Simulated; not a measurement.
VRhC6N6, 56 atoms, a = 10.48 Å, b = 10.48 Å, c = 10.48 Å, α = 90.00°, β = 90.00°, γ = 90.00°.

Space group Fm-3m; a structure generated by program, which may or may not match a known phase; spin-polarised.

Method: DFT PBE, scalar-relativistic, plane waves, PAW.

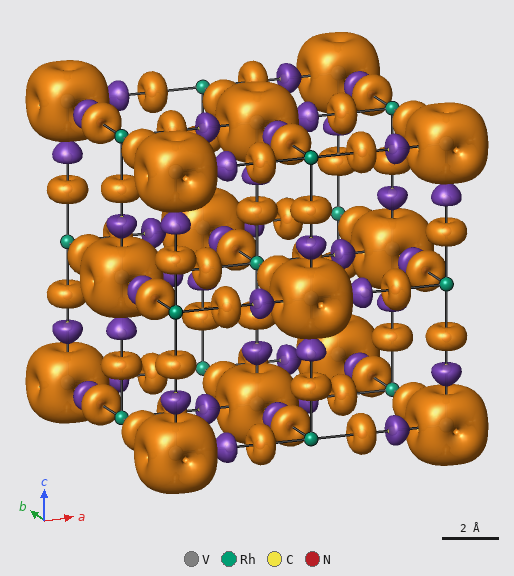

VRhC6N6. Isosurfaces of the spin density at +0.015 (orange) and −0.015 e/Å³ (purple), seen slightly off an axis. Sticks mark near contacts.

The density is the valence pseudo-density of a PAW calculation; it isn't the true density close to the nuclei.

Question: Which atoms carry the moments, and with what signs?

Answer: The largest spin moments sit on V: +1.3 μB (×4) in one cell of 56 atoms: parallel main moments, as they must be, since the calculation's own cell holds one magnetic site. The cell of the calculation (14 atoms) carries 2.0 μB of net spin moment.

Time and hardware: the PBE cell relaxation behind this (14 atoms in its input) needed 1.8 min (wall time) on one thread of Intel Xeon Platinum 8581C (Emerald Rapids), with a peak memory of 0.93 GiB. The host was shared, and the program was a development build.
